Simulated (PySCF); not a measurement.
## Run report: C$_{4}$H$_{4}$La (charge +1), single-point calculation

System: C$_{4}$H$_{4}$La, charge +1.
Method: RKS PBE0, La def2-SVP with ECP46, C def2-SVP, H def2-SVP; non-relativistic Hamiltonian with a scalar-relativistic core potential; density fitting (PySCF 2.14.0).

Some settings of this run were made unusual or wrong on purpose.

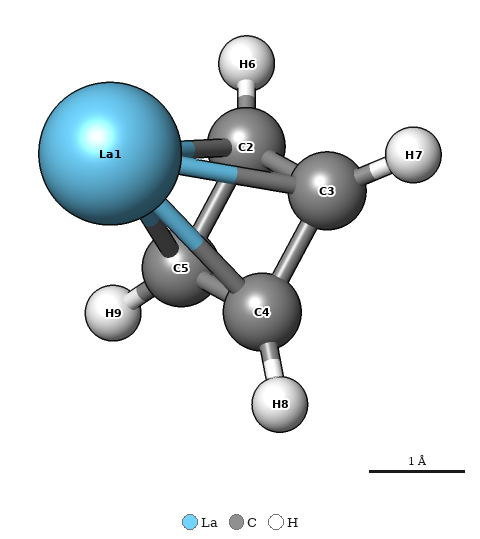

The structure as given in the input (ball-and-stick view, seen at a tilt; atoms are numbered from 1 in the order of the input). Sticks mark near contacts. Bond lengths as drawn: C–C 1.45 Å, C–H 1.09 Å and C–La 2.53 Å.

The input
```python
mol = gto.M(atom='''
La    -0.00000    -0.00000    -0.57262
C      1.02362    -0.00000     1.73876
C      0.00000     1.02362     1.73876
C     -1.02362     0.00000     1.73876
C     -0.00000    -1.02362     1.73876
H      2.10630    -0.00000     1.88340
H      0.00000     2.10630     1.88340
H     -2.10630     0.00000     1.88340
H     -0.00000    -2.10630     1.88340''',
    basis={'La': 'def2-SVP', 'C': 'def2-SVP', 'H': 'def2-SVP'},
    ecp={'La': 'def2-SVP'},
    charge=1, spin=0)
mf = dft.RKS(mol, xc='PBE0')
mf.grids.atom_grid = (50, 194)  # f atoms: at least (60, 302), unpruned
mf = mf.density_fit()  # La def2-universal-JKFIT, C def2-universal-JKFIT, H def2-universal-JKFIT
mf.conv_tol = 1e-08; mf.max_cycle = 64
mf.kernel(dm0)
```

The script is an equivalent of the set-up of the self-consistent field. The run itself was carried out by a driver, which started from the orbitals of the step before it where there was one and computed the further properties.

Machine: 2 threads of Arm Neoverse V1, 24 GiB of memory available, shared host.

Command:
```bash
OMP_NUM_THREADS=2 python <driver script>
```

Log
```
init E= -127.436460716139
  HOMO = -0.538085665659117  LUMO = -0.385892766170546  gap/eV = 4.14138
cycle= 1 E= -105.337155384397  delta_E= 22.1  |g|= 6.66  |ddm|= 46.3
  HOMO = -3.93646920291669  LUMO = -3.79674604482322  gap/eV = 3.80206
cycle= 2 E= -127.626144720705  delta_E= -22.3  |g|= 9.24  |ddm|=   45
  HOMO = -1.31192928376606  LUMO = -1.24838500869299  gap/eV = 1.72913
cycle= 3 E= -150.245796710934  delta_E= -22.6  |g|= 6.48  |ddm|= 15.3
  HOMO = -0.781470988928735  LUMO = -0.674300887805026  gap/eV = 2.91625
cycle= 4 E= -176.742882886805  delta_E= -26.5  |g|= 4.44  |ddm|= 10.4
  HOMO = -0.623698460745043  LUMO = -0.566562527464013  gap/eV = 1.55475
cycle= 5 E= -183.899201855151  delta_E= -7.16  |g|= 2.31  |ddm|= 4.95
  HOMO = -0.520445421275207  LUMO = -0.291663536601375  gap/eV = 6.22547
cycle= 6 E= -184.816011257205  delta_E= -0.917  |g|= 1.62  |ddm|= 2.56
  HOMO = -0.407648451323888  LUMO = -0.197081087591023  gap/eV = 5.72983
cycle= 7 E= -185.546423570337  delta_E= -0.73  |g|= 0.773  |ddm|= 1.62
  HOMO = -0.367899796332996  LUMO = -0.280167913769612  gap/eV = 2.38731
cycle= 8 E= -185.772175218681  delta_E= -0.226  |g|= 0.373  |ddm|= 2.05
  HOMO = -0.350737243621922  LUMO = -0.226610191496598  gap/eV = 3.37767
cycle= 9 E= -185.821174707982  delta_E= -0.049  |g|= 0.0502  |ddm|= 0.735
  HOMO = -0.35917257761624  LUMO = -0.233340360406159  gap/eV = 3.42407
cycle= 10 E= -185.821792075695  delta_E= -0.000617  |g|= 0.0158  |ddm|= 0.108
  HOMO = -0.359096421756682  LUMO = -0.231258207106645  gap/eV = 3.47866
cycle= 11 E= -185.82187693009  delta_E= -8.49e-05  |g|= 0.00412  |ddm|= 0.0282
  HOMO = -0.359027947818898  LUMO = -0.230895966542236  gap/eV = 3.48665
cycle= 12 E= -185.821882363324  delta_E= -5.43e-06  |g|= 0.00146  |ddm|= 0.00634
  HOMO = -0.359061275808732  LUMO = -0.230809941234726  gap/eV = 3.48990
cycle= 13 E= -185.821882897163  delta_E= -5.34e-07  |g|= 0.00035  |ddm|= 0.00208
  HOMO = -0.359067355935729  LUMO = -0.230846278687265  gap/eV = 3.48907
cycle= 14 E= -185.821882945946  delta_E= -4.88e-08  |g|= 2.31e-05  |ddm|= 0.000712
  HOMO = -0.359069065493218  LUMO = -0.230846360847638  gap/eV = 3.48912
cycle= 15 E= -185.821882946168  delta_E= -2.22e-10  |g|= 2.01e-06  |ddm|= 4.05e-05
  HOMO = -0.3590685644794  LUMO = -0.230846047974197  gap/eV = 3.48911
```

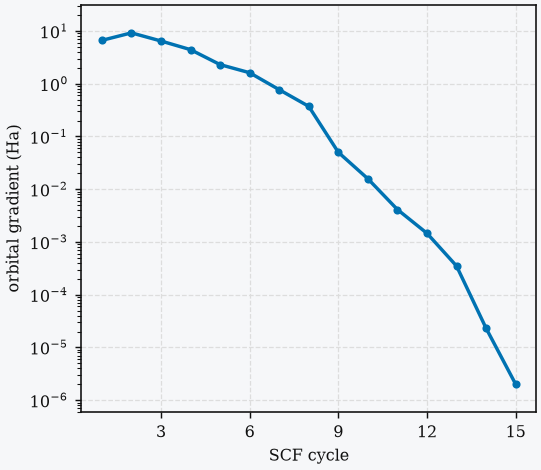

Convergence of the self-consistent field: orbital gradient against the SCF cycle. The residual falls almost steadily, with no more than small rises.

```
Extra cycle  E= -185.821882946168  delta_E= 6.25e-13  |g|= 2.68e-06  |ddm|= 5.95e-06
converged SCF energy = -185.821882946168
```

Outcome

```csv
quantity,value
outcome,converged
total energy,−185.821883 hartree
HOMO,−9.77 eV
LUMO,−6.28 eV
largest force (length of the vector),0.004 eV/Å
wall time,5.3 s (CPU time 11 s)
peak memory,2 GiB
```

Diagnosis

Some settings of this run were drawn to be unusual or wrong (changed: guess = 1e). It converged; results that depend on the unusual settings are not reference values.
